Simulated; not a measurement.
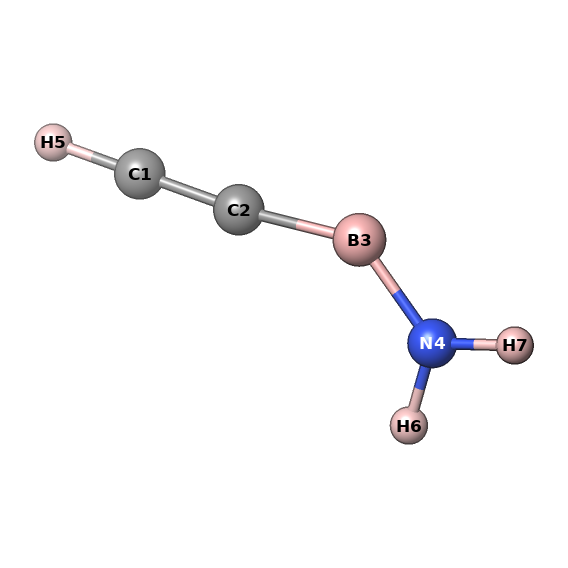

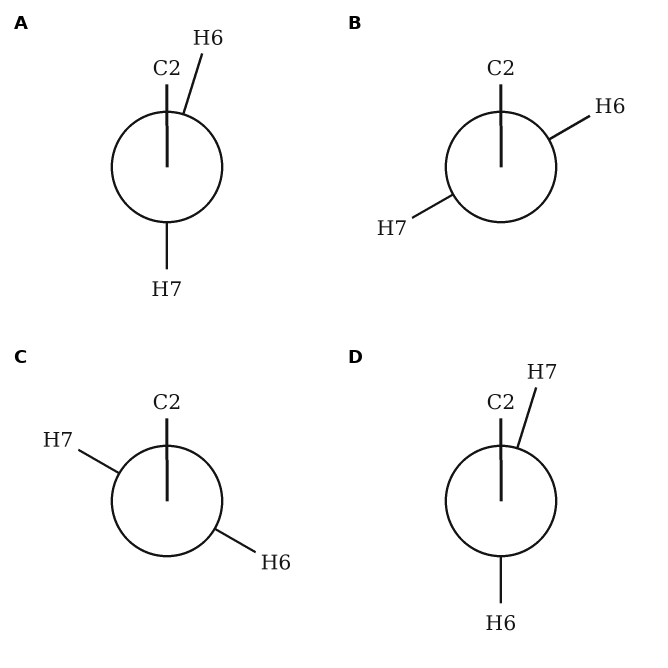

Depth is shown by fading: the farther an atom, the more it takes the colour of the background. Bonds that would overlap in a projection are set slightly apart. Charge 0, doublet. The computed structure is the end point of a PBE-D4/def2-SVP optimisation. No frequency run is at hand to confirm it as a minimum.

Which Newman projection shows the view along B3–N4, with B3 in front?

Answer. A. The torsion angle C2–B3–N4–H6 is 0°, synperiplanar (eclipsed).

Cost: the calculation behind this (7 atoms in its input) took 17 s of wall time on 2 threads of Arm Neoverse V1. The host was shared with other jobs. The program was a development build.
